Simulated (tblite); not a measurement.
## Geometry relaxation, with input and output: C₂H₇BClGa (part 1 of 2)

The run: geometry relaxation of C₂H₇BClGa. Method and program: GFN2-xTB geometry optimisation, gas phase (tblite 0.8.0).

It belongs to a series of runs on one base structure; here: H on C replaced by BH2.

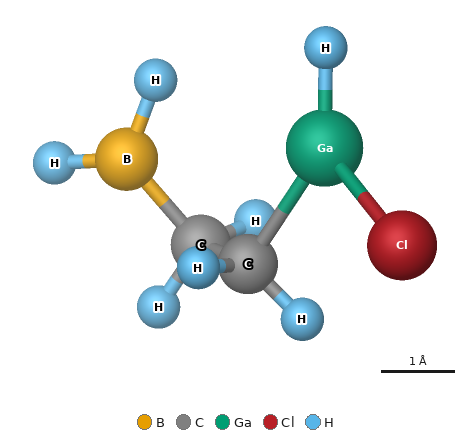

The structure as given in the input (ball-and-stick view, seen at a tilt). Sticks mark near contacts. Bond lengths as drawn: B–C 1.58 Å, B–H 1.18 to 1.20 Å, Cl–Ga 2.48 Å, C–C 1.52 Å, C–Ga 2.10 Å, C–H 1.07 to 1.10 Å and Ga–H 1.40 Å.

Key numbers:

| quantity | value |
| --- | --- |
| outcome | converged |
| total energy | −404.3408 eV |
| hardware | 1 CPU thread, shared host |
| wall time | 1.1 s |
| peak memory | 0.18 GiB |

Input:
```
{"job": {"kind": "relax", "xc": "GFN2-xTB", "basis": "xTB"}, "charge": 0, "multiplicity": 1}
B     -1.641700     0.674600     0.174800
C     -0.980000    -0.736100    -0.094400
C      0.448500    -0.689300     0.422700
Ga     1.691800     0.751000    -0.468700
Cl     3.791800    -0.138800     0.514200
H     -1.277500     1.616900    -0.444000
H     -2.808600     0.674800     0.447000
H     -1.585300    -1.468700     0.457200
H     -0.947000    -0.884500    -1.156900
H      0.565500    -0.253800     1.410800
H      1.011500    -1.590700     0.251300
H      1.732200     2.043900    -0.995800
```

The first line tells a small driver script what to run in tblite; the rest is the geometry in Å.

Command:
```bash
OMP_NUM_THREADS=1 python <driver script> task.json out
```

Output:
```
step      E/eV     max force
  0    -402.92734    4.701
  1    -403.44724    2.498
  2    -403.84168    1.529
  3    -404.00627    1.133
  4    -404.04538    0.924
  5    -404.10612    0.391
  6    -404.12400    0.384
  7    -404.14267    0.519
  8    -404.15453    0.463
  9    -404.16884    0.453
 10    -404.18137    0.504
 11    -404.19286    0.309
 12    -404.19931    0.266
 13    -404.20510    0.302
 14    -404.21186    0.275
 15    -404.21741    0.230
 16    -404.22110    0.158
 17    -404.22400    0.168
 18    -404.22669    0.178
 19    -404.22924    0.198
 20    -404.23145    0.128
 21    -404.23338    0.111
 22    -404.23549    0.136
 23    -404.23794    0.197
 24    -404.24067    0.189
 25    -404.24391    0.174
 26    -404.24819    0.246
 27    -404.25397    0.271
 28    -404.26100    0.324
 29    -404.26767    0.258
 30    -404.27192    0.145
 31    -404.27446    0.117
 32    -404.27691    0.168
 33    -404.27964    0.180
 34    -404.28293    0.146
 35    -404.28546    0.148
 36    -404.28863    0.204
 37    -404.29074    0.144
 38    -404.29601    0.169
 39    -404.29804    0.181
 40    -404.30150    0.144
 41    -404.30342    0.110
 42    -404.30550    0.110
 43    -404.30708    0.128
 44    -404.30895    0.238
 45    -404.31114    0.147
 46    -404.31396    0.093
 47    -404.31609    0.077
 48    -404.31674    0.069
 49    -404.31806    0.068
 50    -404.31926    0.064
 51    -404.32026    0.070
 52    -404.32080    0.064
 53    -404.32123    0.055
 54    -404.32181    0.079
 55    -404.32251    0.060
 56    -404.32320    0.065
 57    -404.32362    0.036
 58    -404.32382    0.036
 59    -404.32395    0.039
 60    -404.32427    0.044
 61    -404.32451    0.042
 62    -404.32468    0.034
 63    -404.32479    0.029
 64    -404.32490    0.035
 65    -404.32505    0.042
 66    -404.32526    0.042
 67    -404.32554    0.053
 68    -404.32586    0.061
 69    -404.32622    0.069
 70    -404.32658    0.073
 71    -404.32690    0.069
 72    -404.32721    0.056
 73    -404.32754    0.036
 74    -404.32783    0.041
 75    -404.32814    0.066
 76    -404.32868    0.099
 77    -404.32963    0.129
 78    -404.33097    0.127
 79    -404.33214    0.077
 80    -404.33279    0.047
 81    -404.33307    0.040
 82    -404.33330    0.035
 83    -404.33362    0.037
 84    -404.33394    0.031
 85    -404.33417    0.049
 86    -404.33442    0.030
 87    -404.33463    0.026
 88    -404.33473    0.039
 89    -404.33487    0.033
 90    -404.33518    0.030
 91    -404.33588    0.034
 92    -404.33681    0.043
 93    -404.33732    0.050
 94    -404.33768    0.042
 95    -404.33800    0.044
 96    -404.33851    0.048
 97    -404.33895    0.044
 98    -404.33938    0.041
 99    -404.33966    0.062
100    -404.33984    0.028
101    -404.33999    0.030
102    -404.34014    0.029
103    -404.34029    0.024
104    -404.34039    0.020
105    -404.34044    0.021
106    -404.34047    0.020
107    -404.34052    0.020
108    -404.34058    0.020
109    -404.34063    0.022
110    -404.34067    0.019
111    -404.34070    0.014
112    -404.34073    0.013
113    -404.34075    0.013
114    -404.34077    0.008
```

Trajectory as extended XYZ (Å, eV, eV/Å), 18 of the 115 frames kept, from step=0 to step=114:
```
12
Properties=species:S:1:pos:R:3:forces:R:3 step=0 energy=-402.92734
B    -1.6417    0.6746    0.1748   -1.5230  -0.0340  -1.4620
C    -0.9800   -0.7361   -0.0944   -0.3080   0.9940   1.6130
C     0.4485   -0.6893    0.4227    0.4530   1.0580  -1.0150
Ga    1.6918    0.7510   -0.4687    1.6000  -3.7870   2.2800
Cl    3.7918   -0.1388    0.5142   -1.6000   0.8850  -0.9120
H    -1.2775    1.6169   -0.4440    0.3920  -0.0300   0.5220
H    -2.8086    0.6748    0.4470    0.6680   0.1710   0.3860
H    -1.5853   -1.4687    0.4572    0.4220  -0.3810  -0.5270
H    -0.9470   -0.8845   -1.1569   -0.3010  -0.5010  -0.4400
H     0.5655   -0.2538    1.4108   -0.2010  -0.6700   0.4950
H     1.0115   -1.5907    0.2513    0.2160  -0.5260   0.3850
H     1.7322    2.0439   -0.9958    0.1810   2.8210  -1.3250
12
Properties=species:S:1:pos:R:3:forces:R:3 step=7 energy=-404.14267
B    -1.7568    0.6761    0.0232    0.0280   0.0540   0.1220
C    -0.9876   -0.6894   -0.0720   -0.0450   0.0400  -0.0680
C     0.4746   -0.6379    0.3906    0.0400   0.1170  -0.0140
Ga    1.8765    0.6837   -0.3579   -0.2620  -0.3120   0.3220
Cl    3.6876   -0.0347    0.4118    0.2380   0.1670  -0.1070
H    -1.2220    1.6439   -0.3888   -0.0780  -0.1050   0.1010
H    -2.8279    0.7170    0.5009    0.0880   0.0850  -0.1460
H    -1.5028   -1.5131    0.4326    0.0900   0.0270   0.0470
H    -0.9998   -0.9351   -1.1409    0.0190  -0.0820  -0.0470
H     0.5234   -0.3796    1.4598   -0.1380  -0.0930   0.0370
H     0.9689   -1.6196    0.3082   -0.0740   0.0270  -0.0920
H     1.7672    2.0880   -1.0494    0.0950   0.0740  -0.1540
12
Properties=species:S:1:pos:R:3:forces:R:3 step=13 energy=-404.20510
B    -1.7593    0.6775    0.0279   -0.0470   0.0940  -0.0100
C    -0.9943   -0.6878   -0.0927   -0.0960   0.0320   0.0940
C     0.4490   -0.6353    0.4085    0.1500   0.0460  -0.0290
Ga    1.8611    0.6786   -0.2718    0.0370   0.0710  -0.0500
Cl    3.7687    0.0595    0.3454    0.0610   0.0900  -0.0350
H    -1.2151    1.6479   -0.3471    0.0560   0.0000   0.0290
H    -2.8400    0.7586    0.4708    0.0420  -0.0710  -0.0580
H    -1.4608   -1.5109    0.4465   -0.2890  -0.0880   0.0020
H    -1.0046   -0.9706   -1.1521    0.0470   0.0370  -0.0090
H     0.4534   -0.4493    1.4898   -0.0650  -0.0060   0.1100
H     0.9285   -1.6138    0.2830    0.1130  -0.1120  -0.0530
H     1.8146    2.0450   -1.0901   -0.0080  -0.0930   0.0090
12
Properties=species:S:1:pos:R:3:forces:R:3 step=20 energy=-404.23145
B    -1.7557    0.6877    0.0221    0.0310   0.0260   0.0550
C    -1.0055   -0.6866   -0.0751   -0.0200   0.0030  -0.0420
C     0.4446   -0.6510    0.4318   -0.0720  -0.0910   0.0530
Ga    1.8630    0.6752   -0.2430    0.0520   0.0060  -0.0320
Cl    3.8293    0.1522    0.2970   -0.0690   0.0400  -0.0050
H    -1.1814    1.6548   -0.3113    0.0260   0.0290   0.0200
H    -2.8484    0.7539    0.4300   -0.0220   0.0110  -0.0720
H    -1.5357   -1.5015    0.4293    0.0740   0.0230   0.0360
H    -0.9964   -0.9597   -1.1362    0.0120   0.0320  -0.0850
H     0.4239   -0.5048    1.5194    0.0710   0.0120   0.0730
H     0.9402   -1.6203    0.2702   -0.0080  -0.0620   0.0010
H     1.8231    1.9994   -1.1160   -0.0750  -0.0280  -0.0020
12
Properties=species:S:1:pos:R:3:forces:R:3 step=27 energy=-404.25397
B    -1.7266    0.7182    0.0353    0.0650  -0.1140  -0.0790
C    -0.9920   -0.6704   -0.0640    0.0600   0.0070   0.1030
C     0.4577   -0.7022    0.4744   -0.1950  -0.1190  -0.0470
Ga    1.8368    0.6358   -0.2468    0.0620   0.0780  -0.0130
Cl    3.8389    0.2727    0.2653    0.0100  -0.0150   0.0270
H    -1.1167    1.6865   -0.2308   -0.0120   0.0110   0.0960
H    -2.8645    0.7662    0.3055    0.0680   0.0530  -0.0420
H    -1.5585   -1.4796    0.4158    0.1130   0.0450  -0.1030
H    -0.9781   -0.8991   -1.1469    0.0350   0.0190   0.2680
H     0.4637   -0.5735    1.5725   -0.0740  -0.0040  -0.2100
H     0.9167   -1.6904    0.2898   -0.0430   0.0960   0.0160
H     1.7237    1.9350   -1.1521   -0.0900  -0.0550  -0.0150
12
Properties=species:S:1:pos:R:3:forces:R:3 step=34 energy=-404.28293
B    -1.6698    0.7535    0.0433    0.0290  -0.0720  -0.0020
C    -0.9742   -0.6445   -0.0217    0.1230  -0.0680  -0.0390
C     0.4591   -0.7727    0.5116    0.1250   0.0620   0.0060
Ga    1.8217    0.5959   -0.2338   -0.0800  -0.0410   0.0120
Cl    3.8634    0.4628    0.2251   -0.0170  -0.0240   0.0410
H    -1.0218    1.7260   -0.0376    0.0710   0.0470   0.0910
H    -2.8322    0.8160    0.0740   -0.0980   0.0380   0.0050
H    -1.5704   -1.4642    0.3878   -0.0580   0.0090  -0.0020
H    -0.9374   -0.8166   -1.1083   -0.0640  -0.0520  -0.0380
H     0.4730   -0.6780    1.6063   -0.0280   0.0560  -0.0150
H     0.8655   -1.7766    0.3021    0.0060   0.0900  -0.0350
H     1.5244    1.7977   -1.2306   -0.0100  -0.0460  -0.0240
12
Properties=species:S:1:pos:R:3:forces:R:3 step=40 energy=-404.30150
B    -1.6386    0.7582    0.0506   -0.0720   0.1210   0.0290
C    -0.9585   -0.6459   -0.0351   -0.0680   0.0270  -0.0260
C     0.4677   -0.7686    0.5151   -0.0070  -0.0340  -0.0440
Ga    1.8085    0.5881   -0.2316   -0.0430   0.0260  -0.0330
Cl    3.8449    0.5113    0.2477   -0.0090   0.0090   0.0270
H    -0.9645    1.7207    0.1359   -0.0320  -0.0460   0.0570
H    -2.8037    0.8585   -0.0322    0.0980  -0.0190   0.0020
H    -1.5763   -1.4483    0.3771   -0.0120  -0.0380   0.0500
H    -0.9494   -0.8372   -1.1188    0.0770  -0.0160  -0.0190
H     0.4649   -0.6763    1.6100   -0.0100  -0.0260  -0.0420
H     0.8822   -1.7613    0.2871    0.0180  -0.0580   0.0810
H     1.4240    1.7001   -1.2877    0.0580   0.0510  -0.0810
12
Properties=species:S:1:pos:R:3:forces:R:3 step=47 energy=-404.31609
B    -1.6138    0.7662    0.0712   -0.0200   0.0440  -0.0070
C    -0.9537   -0.6497   -0.0552   -0.0160   0.0300   0.0070
C     0.4682   -0.7826    0.5024    0.0050  -0.0020   0.0350
Ga    1.7787    0.5963   -0.2610    0.0140  -0.0240  -0.0370
Cl    3.8015    0.5534    0.2835   -0.0100   0.0400   0.0080
H    -0.9414    1.7049    0.3118   -0.0230  -0.0580   0.0160
H    -2.7629    0.8978   -0.1077    0.0520  -0.0190   0.0070
H    -1.5891   -1.4297    0.3801    0.0230  -0.0180  -0.0610
H    -0.9301   -0.8626   -1.1337   -0.0510  -0.0110   0.0270
H     0.4537   -0.6745    1.5935    0.0220   0.0540   0.0510
H     0.8918   -1.7801    0.3142   -0.0400  -0.0250  -0.0480
H     1.3983    1.6601   -1.3810    0.0430  -0.0090   0.0030
12
Properties=species:S:1:pos:R:3:forces:R:3 step=54 energy=-404.32181
B    -1.5948    0.7743    0.0888    0.0020  -0.0240  -0.0020
C    -0.9508   -0.6441   -0.0536   -0.0150  -0.0170  -0.0210
C     0.4665   -0.7957    0.5076    0.0210  -0.0030  -0.0130
Ga    1.7711    0.5774   -0.2870    0.0190  -0.0320   0.0180
Cl    3.7832    0.6296    0.2978   -0.0150   0.0270   0.0000
H    -0.9306    1.6820    0.4341    0.0020   0.0130   0.0100
H    -2.7180    0.9265   -0.1817   -0.0720   0.0330   0.0040
H    -1.5944   -1.4275    0.3633   -0.0050   0.0160   0.0080
H    -0.9307   -0.8565   -1.1319   -0.0120   0.0220  -0.0050
H     0.4624   -0.6720    1.5985    0.0140   0.0180  -0.0120
H     0.8593   -1.8038    0.3169    0.0410  -0.0250   0.0060
H     1.3780    1.6091   -1.4347    0.0210  -0.0280   0.0080
```

Hardware: one thread of Arm Neoverse N1. The machine was shared with other jobs.
